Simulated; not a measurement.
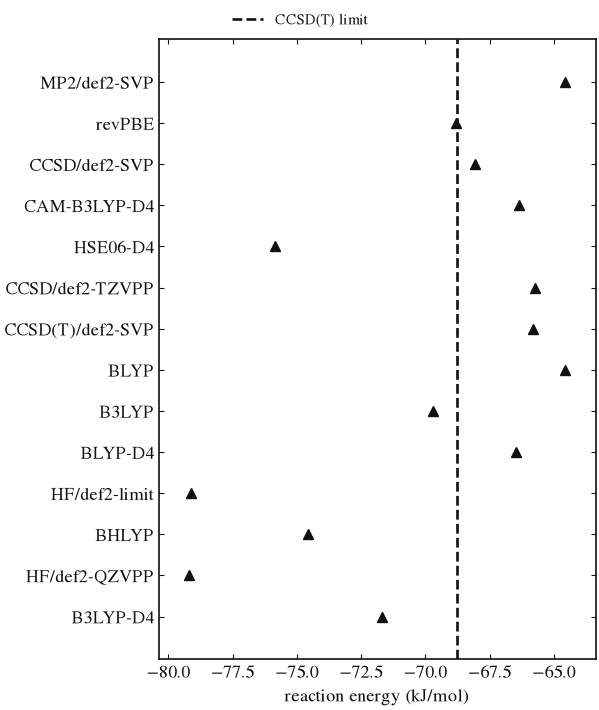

Electronic reaction energy of SnHOCl ([OH][Sn][Cl]) [singlet] + HCl (Cl) → SnCl₂ ([Cl][Sn][Cl]) [singlet] + H₂O (O) (SMILES in brackets) at several levels (functionals in def2-TZVPP unless a basis is named), isolated molecules at PBE0-D4 triple-zeta geometries, minima by their frequencies, no zero-point or thermal terms. The line is frozen-core CCSD(T) at the basis limit (MP2 extrapolated from triple and quadruple zeta, plus CCSD(T) less MP2 in a smaller set). No dispersion term is added to revPBE, BLYP, B3LYP and BHLYP. The distance of MP2/def2-SVP, CCSD/def2-SVP, CCSD/def2-TZVPP and CCSD(T)/def2-SVP to the limit includes basis error. Core potentials past Kr. The limit lies 5.1 kJ/mol from CCSD(T)/def2-TZVPP, so the line itself is uncertain by a part of that.

What do zero-point energy and temperature add?

Answer. Zero-point change 6.9 kJ/mol; at 298.15 K and 1 bar the CCSD(T) limit plus thermal terms gives an enthalpy of reaction of −61.0 and a free energy of −62.0 kJ/mol (harmonic PBE0-D4 modes, ideal gas).

Give the values.

Answer.
| level | kJ/mol | less CCSD(T) limit |
| --- | --- | --- |
| MP2/def2-SVP | −64.5 | 4.2 |
| revPBE | −68.8 | −0.1 |
| CCSD/def2-SVP | −68.1 | 0.7 |
| CAM-B3LYP-D4 | −66.4 | 2.4 |
| HSE06-D4 | −75.8 | −7.1 |
| CCSD/def2-TZVPP | −65.7 | 3.0 |
| CCSD(T)/def2-SVP | −65.8 | 2.9 |
| BLYP | −64.6 | 4.2 |
| B3LYP | −69.7 | −0.9 |
| BLYP-D4 | −66.5 | 2.3 |
| HF/def2-limit | −79.1 | −10.4 |
| BHLYP | −74.6 | −5.8 |
| HF/def2-QZVPP | −79.2 | −10.5 |
| B3LYP-D4 | −71.7 | −2.9 |
| CCSD(T) limit | −68.8 | 0.0 |

Caveats: outer-core shells are correlated without core-valence functions, which makes the correlated values less sure; spin-orbit coupling is left out, and with Sn it can shift these values.
